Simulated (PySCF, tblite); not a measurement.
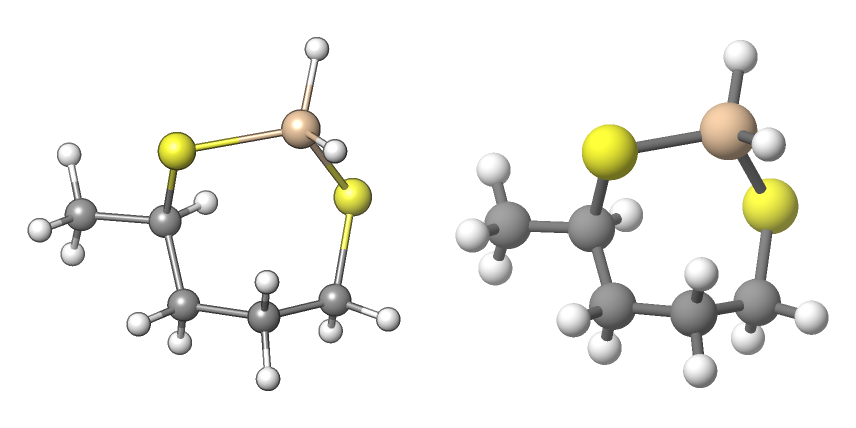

Both panels show the same species. Colours: carbon grey, sulfur yellow, silicon light orange, hydrogen white.

Computed geometry: GFN2-xTB optimisation. A GFN2-xTB frequency run at this geometry shows a minimum.

> Give the formula.

C5H12S2Si, 20 atoms: 5 carbon, 12 hydrogen, 2 sulfur and 1 silicon.

> How many bonds of each kind are drawn?

10 C–H, 4 C–C, 2 C–S, 2 S–Si, 2 Si–H.

> Name functional groups in it.

Among them: Si–H bond.

> Describe its rings.

Independent rings (smallest set): 1 of 7 members.

More results for the same structure follow; atom numbers are the same in all pictures, views and colours differ.

Geometry

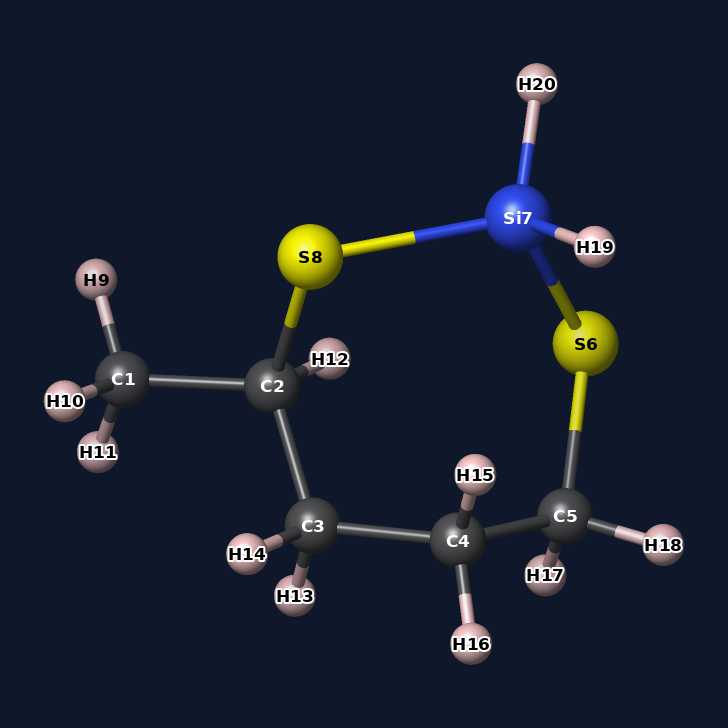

Numbered structure. A GFN2-xTB frequency run at this geometry shows a minimum.

Give the bond lengths. Leave out bonds to hydrogen.

```tsv
bond	length (Å)	order
C1–C2	1.519	single
C2–C3	1.525	single
C2–S8	1.853	single
C3–C4	1.528	single
C4–C5	1.520	single
C5–S6	1.840	single
S6–Si7	2.146	single
Si7–S8	2.143	single
```

NMR shielding

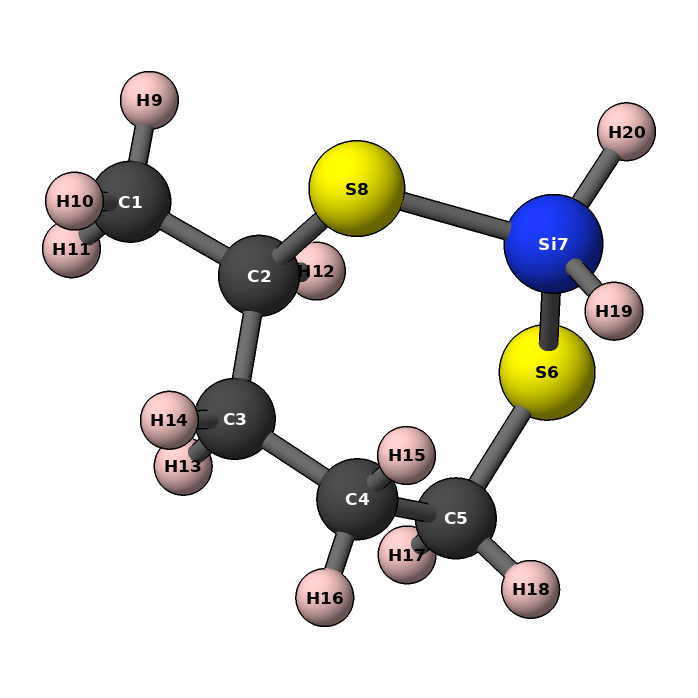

A GFN2-xTB frequency run at this geometry shows a minimum. Method: GIAO PBE0/pcSseg-1 NMR shielding, non-relativistic, gas phase (PySCF 2.14.0). Principal shieldings σ11 ≤ σ22 ≤ σ33, span Ω = σ33 − σ11, skew κ = 3(σiso − σ22)/Ω.

Give the shielding tensors of the Si atoms.

| atom | σ11 | σ22 | σ33 | σiso | Ω | κ |
| --- | --- | --- | --- | --- | --- | --- |
| Si7 | 306.8 | 376.7 | 419.6 | 367.7 | 112.8 | −0.24 |

Shieldings and span in ppm.

Dipole moment

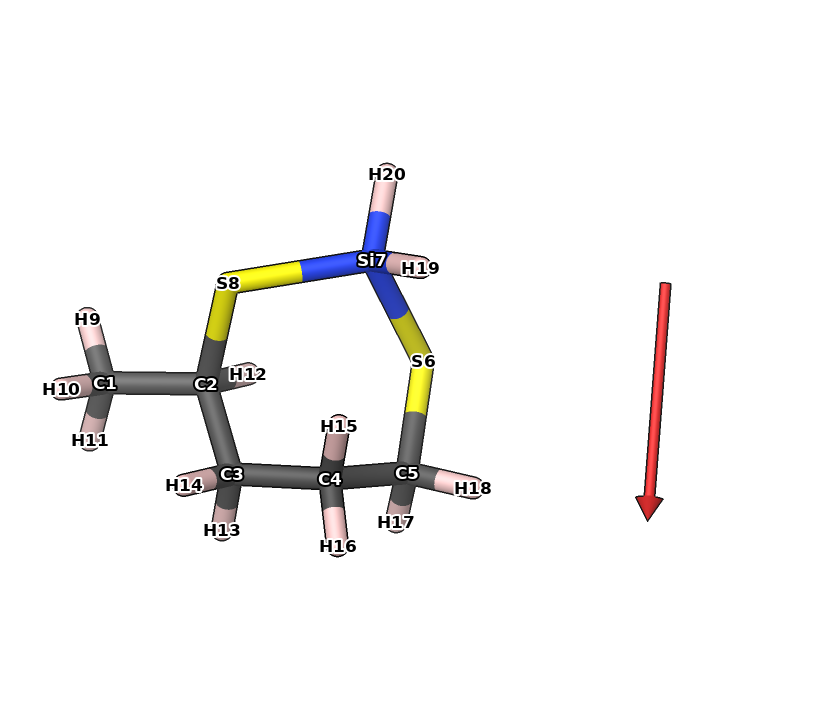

The arrow beside the molecule shows the direction of the dipole moment, from the negative to the positive end (its length means nothing). A GFN2-xTB frequency run at this geometry shows a minimum. Level of theory: PBE0/pcSseg-1, gas phase (PySCF 2.14.0).

> How large is the dipole moment?

2.19 D; it points from the side of H20 to the side of H16 (the outermost atoms at the two ends).

Quadrupole coupling

A GFN2-xTB frequency run at this geometry shows a minimum. Electric field gradients from the ground-state density, PBE0/pcSseg-1 (PySCF 2.14.0), non-relativistic apart from any core potentials.

Give the largest field-gradient component, the quadrupole coupling constant and the asymmetry for 33S at S6 (Q = −67.81 mb), 33S at S8 (Q = −67.81 mb), 2H at H9 (Q = 2.86 mb), 2H at H10 (Q = 2.86 mb), 2H at H11 (Q = 2.86 mb), 2H at H12 (Q = 2.86 mb).

| atom | V_zz (a.u.) | e²qQ/h (MHz) | η |
| --- | --- | --- | --- |
| S6 | −2.211 | 35.2 | 0.89 |
| S8 | −2.245 | 35.8 | 0.76 |
| H9 | 0.314 | 0.211 | 0.02 |
| H10 | 0.313 | 0.210 | 0.03 |
| H11 | 0.314 | 0.211 | 0.03 |
| H12 | 0.288 | 0.194 | 0.03 |

The geometry is semi-empirical. Around Si such bond lengths and angles can be off by a tenth of an ångström or more and by several degrees, and values that hang on the shape move with them.

Wall-clock with 20 atoms in the input: PBE0/pcSseg-1 NMR shielding in PySCF, 82 s. Ran on one thread of Arm Neoverse N1. The hosts were shared with other jobs.
